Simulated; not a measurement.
## Single-point calculation, with input and output: LiAlH4

LiAlH4 (P4/nbm, 12 atoms in the cell), computed with DFT PBE, scalar-relativistic, plane waves, PAW, no spin polarisation.

The structure was made by swapping elements on the sites of another compound; it need not be a known phase. It belongs to a series of runs on one base structure; here: KPrTe4 type (P4/nbm, No. 125). Figures and captions count atoms from 1; the log counts them from 0 in places.

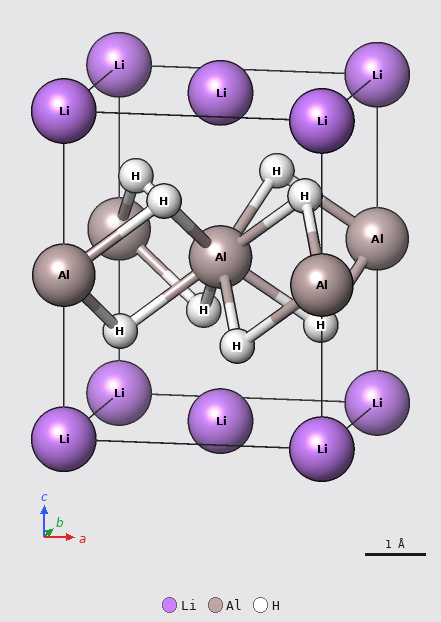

Fig. 1: The input geometry (ball-and-stick view of the cell of the calculation, seen slightly off an axis). An atom can appear more than once, as a periodic image.

Results in brief

```tsv
quantity	value
outcome	converged
space group (tolerance 0.01 Å)	P4/nbm (125)
electrons treated	20
free energy	−1608.1902 eV
Fermi energy	2.024 eV
gap on the k-point mesh	none (metallic)
pressure	−9.99 GPa
largest force (length of the vector)	0.871 eV/Å
hardware	1 thread of Arm Neoverse V2, 24 GiB of memory available, shared host
wall time	2.2 s
peak memory	0.33 GiB
```

Input
```yaml
crystal:
  lattice:
    - [4.4320951374, 0.0, 0.0]
    - [0.0, 4.4320951374, 0.0]
    - [0.0, 0.0, 5.6020432201]
  atoms:
    - { symbol: Li, position: [0.0, 0.0, 0.0] }
    - { symbol: Li, position: [0.5, 0.5, 0.0] }
    - { symbol: Al, position: [0.0, 0.0, 0.5] }
    - { symbol: Al, position: [0.5, 0.5, 0.5] }
    - { symbol: H, position: [0.35816, 0.85816, 0.28351] }
    - { symbol: H, position: [0.14184, 0.35816, 0.28351] }
    - { symbol: H, position: [0.64184, 0.14184, 0.28351] }
    - { symbol: H, position: [0.85816, 0.64184, 0.28351] }
    - { symbol: H, position: [0.35816, 0.14184, 0.71649] }
    - { symbol: H, position: [0.14184, 0.64184, 0.71649] }
    - { symbol: H, position: [0.64184, 0.85816, 0.71649] }
    - { symbol: H, position: [0.85816, 0.35816, 0.71649] }
basis:
  ecutwfc: 420
kpoints:
  mp_grid: { grid: [4, 4, 4] }
hamiltonian:
  xc: pbe
scf:
  occupations: { method: gaussian, width: 0.1 }
  lower_state_search: "off"
output:
  forces: true
  stress: true
  eigenvalues: true
```

Launch command:
```bash
dft run input.yaml --threads 1 --pin off --max-ram 2560MiB --backend cpu --events-out ev --progress --plain --runs-dir out
```

What the program printed
```
Engine: dft, aarch64-unknown-linux-gnu
Pseudopotentials: kind: paw
Pseudopotential: Li, paw, valence charge 3, recommended cutoff 420 eV (normal), Li.paw
Pseudopotential: Al, paw, valence charge 3, recommended cutoff 420 eV (normal), Al.paw
Pseudopotential: H, paw, valence charge 1, recommended cutoff 420 eV (normal), H.paw
Functional definition: PBE
  parameter kappa = 0.804
  parameter beta = 0.06672455060314922
  exchange = pbe_x(kappa = kappa, mu = beta*pi^2/3)
  correlation = pbe_c(beta = beta)
Crystal: 12 atoms, lattice volume = 110.044 Å³
Basis set: ecut = 420 eV, 2139 PW (Γ), exchange–correlation on 60×60×80 points (8 copies of the dense FFT grid, shifted against one another)
Bands: 22, of which v1, the nominal top of the filled ones, is band 10 counted from 1 (9 counted from 0)
Symmetry: 16 space group operations
Space group: P4/nbm (ITA 125), of the structure as read, at distance tolerance 4.8e-5 Å
k-points: 18 of 64
Non-local potential: Li, projectors of the file, l = 0: 3, l = 1: 2, l = 2: 1
Non-local potential: Al, projectors of the file, l = 0: 2, l = 1: 2, l = 2: 1
Non-local potential: H, projectors of the file, l = 0: 2, l = 1: 1
PAW form: soft (Blöchl's): semilocal exchange-correlation on the pseudo side does not see the compensation charge
PAW one-centre angular grid: Li, 110 points (default); XC on 64 Gauss nodes
PAW one-centre angular grid: Al, 110 points (default); XC on 64 Gauss nodes
PAW one-centre angular grid: H, 110 points (default); XC on 64 Gauss nodes
Initial density: superposition of atomic densities (neutral atoms: chi_scale 0, normalization atom), corrected by the library's trained network
Initial wavefunctions: pseudopotential atomic-orbital guess
Functional: x = pbe(κ = 0.804, μ = 0.2195149727645171), c = pbe(β = 0.06672455060314922)
SCF iter   1: F=—  HF=-1608.238414 eV  |F-HF|=—  |Δ(HF+E_count)|=         —  Δρ=8.43e-3  dr2=1.93e-1  ethr=1.77e-3  ⟨swp⟩=5.7  Hψ=2205  notcnv=0  defer=21
preconditioner: auto → Kerker (q_TF=auto, 2.053 Å⁻¹)  [metal: Δε(μ)=0.029 eV  Ē_g=9.411 eV  σ=0.100 eV  W_gap=0.16  n_scr=18 (ndim 8)  ℏωp=14.2 eV  f_vac=0.000  D(μ)=2.18/eV (n_scr^D=14)]
SCF iter   2: F=—  HF=-1608.210561 eV  |F-HF|=—  |Δ(HF+E_count)|=   2.79e-2  Δρ=4.87e-3  dr2=9.04e-2  ethr=9.66e-4  ⟨swp⟩=1.0  Hψ=540  notcnv=0  defer=26
SCF iter   3: F=—  HF=-1608.189730 eV  |F-HF|=—  |Δ(HF+E_count)|=   2.08e-2  Δρ=1.15e-3  dr2=3.41e-3  ethr=4.52e-4  ⟨swp⟩=2.2  Hψ=491  notcnv=0  defer=26
SCF iter   4: F=—  HF=-1608.189991 eV  |F-HF|=—  |Δ(HF+E_count)|=   2.62e-4  Δρ=2.88e-4  dr2=1.47e-4  ethr=1.71e-5  ⟨swp⟩=2.3  Hψ=416  notcnv=0  defer=26
SCF iter   5: F=—  HF=-1608.190089 eV  |F-HF|=—  |Δ(HF+E_count)|=   9.72e-5  Δρ=5.01e-5  dr2=3.26e-6  ethr=7.37e-7  ⟨swp⟩=2.1  Hψ=432  notcnv=0  defer=26
SCF iter   6: F=—  HF=-1608.190195 eV  |F-HF|=—  |Δ(HF+E_count)|=   1.06e-4  Δρ=8.67e-6  dr2=8.50e-8  ethr=5.00e-10  ⟨swp⟩=8.1  Hψ=2166  notcnv=0
SCF iter   7: F=-1608.190195 eV  HF=-1608.190195 eV  |F-HF|=2.26e-9  |Δ(HF+E_count)|=   9.03e-8  Δρ=1.50e-6  dr2=3.96e-9  ethr=4.25e-10  ⟨swp⟩=2.1  Hψ=1087  notcnv=0
SCF 1 converged in 7 iterations: F = -1608.190195 eV  dr2 = 3.96e-9
  greatest PAW one-centre occupation: 1.000 electrons in one spin orbital (limit 2), on the Li atom at site 1 (counted from 0), in its partial waves of l = 0
SCF converged after 7 iterations
Free energy (F): -1608.190195 eV
Harris-Foulkes:  -1608.190195 eV  (|F-HF|=2.26e-9)
Internal energy: -1608.179593 eV  (E = F + TS)
E sigma→0 (E₀):  -1608.184894 eV
Entropy (-TS):   -0.010601 eV (-0.883 meV/atom)
Fermi energy:    2.024159 eV
--- Per-component energies (eV) ---
  E_band       = -200.828462
  E_kinetic    = 186.682990
  E_local      = -320.349985  (includes V_loc(G=0)·N_el)
  E_nonlocal   = -38.405239
  E_hartree    = 90.053133
  E_xc         = -168.218478
  E_vxc        = -172.745938  (∫ρ·V_xc dr)
  E_paw        = -978.971626  (= ΣΔE_a)
  E_vpaw       = -36.107135  (= ΣTr[D̂ρ^β])
  E_aug_tail   = -0.008912  (compensation charges beyond the density's cutoff)
  E_ewald      = -378.961476
  E_smearing   = -0.010601  (= −TS)
  E_closure    = -0.000000  (closes the sum)
  Σ components = -1608.190195   (vs F -1608.190195, Δ=0.00e0)
--- Forces (eV/Å), atoms counted from 1 ---
  atom   1  Li     0.00000000     0.00000000     0.00000000
  atom   2  Li    -0.00000000     0.00000000    -0.00000000
  atom   3  Al    -0.00000000     0.00000000     0.00000000
  atom   4  Al     0.00000000     0.00000000    -0.00000000
  atom   5  H     -0.41725737    -0.41725737     0.64117801
  atom   6  H      0.41725737    -0.41725737     0.64117801
  atom   7  H      0.41725737     0.41725737     0.64117801
  atom   8  H     -0.41725737     0.41725737     0.64117801
  atom   9  H     -0.41725737     0.41725737    -0.64117801
  atom  10  H      0.41725737     0.41725737    -0.64117801
  atom  11  H      0.41725737    -0.41725737    -0.64117801
  atom  12  H     -0.41725737    -0.41725737    -0.64117801
  max |Σ_I F_I| component: 5.55e-16 eV/Å
--- Stress (GPa, compression-positive) ---
       -4.594755      -0.000000      -0.000000
       -0.000000      -4.594755      -0.000000
       -0.000000      -0.000000     -20.787487
  P = ⅓ Tr σ = -9.9923 GPa (-99.923 kbar)
--- Band table (eV; the first three rows and the last of 18) ---
  k-point 0: bands = ["-44.4128", "-44.4043", "-7.0131", "-3.6943", "-0.8038", "-0.8038", "-0.1360", "1.6417", "1.6810", "1.9345", "2.0531", "2.0531", "4.8236", "6.9321", "6.9321", "8.3577", "8.3577", "9.1991", "9.5537", "9.7272", "10.9270", "10.9270"]
  k-point 1: bands = ["-44.4128", "-44.4043", "-6.9331", "-4.0037", "-0.6707", "-0.6707", "-0.0170", "1.4439", "1.6281", "1.6631", "1.6631", "2.8824", "4.9492", "7.3440", "7.3440", "8.5783", "8.6354", "8.9633", "8.9633", "9.6961", "10.2152", "10.2152"]
  k-point 2: bands = ["-44.4128", "-44.4043", "-6.8422", "-4.2912", "-0.4999", "-0.4999", "0.1406", "1.2103", "1.2750", "1.2750", "1.5781", "4.6861", "5.0746", "5.9862", "7.7849", "7.7849", "8.5053", "9.0820", "9.0820", "9.5515", "10.4368", "10.8121"]
  k-point 17: bands = ["-44.4085", "-44.4085", "-3.3975", "-3.3975", "-3.1844", "-3.1844", "-1.6605", "-1.6605", "-0.3537", "-0.3537", "7.4977", "7.4977", "7.7995", "7.7995", "8.1903", "8.1903", "9.3626", "9.3626", "9.5740", "9.5740", "10.3626", "10.3626"]
```

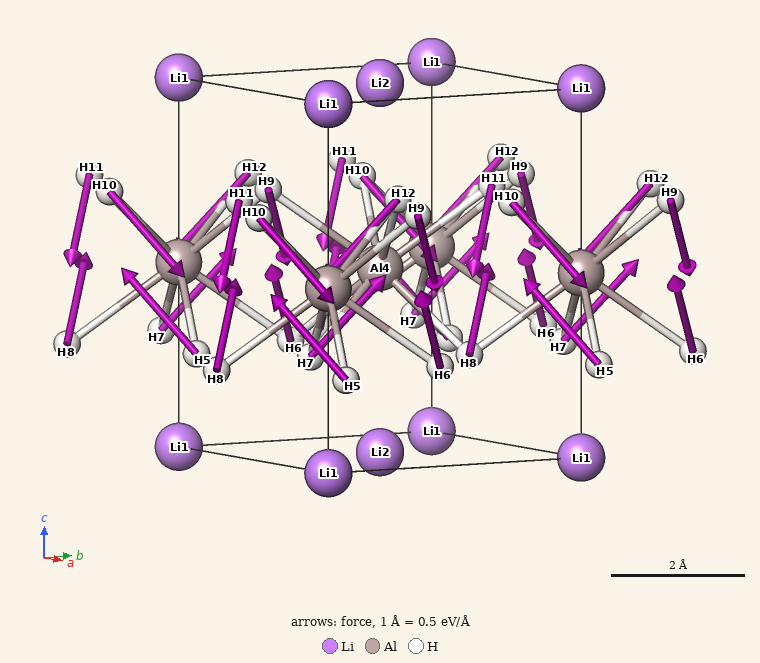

Fig. 2: Forces on the atoms as pink arrows (ball-and-stick view of the cell of the calculation, seen at an oblique angle; neighbours outside the cell are drawn fainter; atoms are numbered from 1 in the order of the input). The largest act on all 8 H atoms (0.87 eV/Å). The geometry is not a stationary point of this energy.
